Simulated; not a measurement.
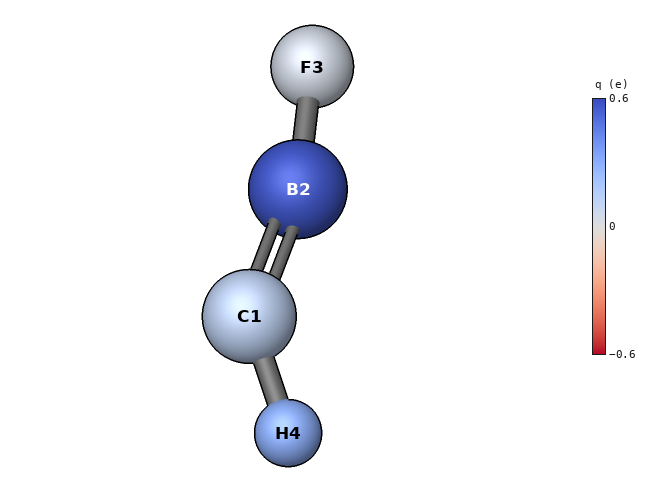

Atoms are coloured by their Mulliken charges. State: charge +1, singlet. The geometry was computed by an optimisation with PBE0-D4/def2-TZVP. No frequency run is at hand to confirm it as a minimum. Method: RKS PBE0-D4/def2-TZVP.

List the Mulliken charges.

```csv
atom,value (e)
C1,0.11
B2,0.56
F3,0.04
H4,0.28
```

Mulliken values depend strongly on the basis set and can even reverse the polarity of a bond.

Timing: the PBE0-D4/def2-TZVP relaxation behind this (4 atoms in its input) needed 45 s (wall time) on 2 threads of Arm Neoverse V1. The host was shared, and the program was a development build.
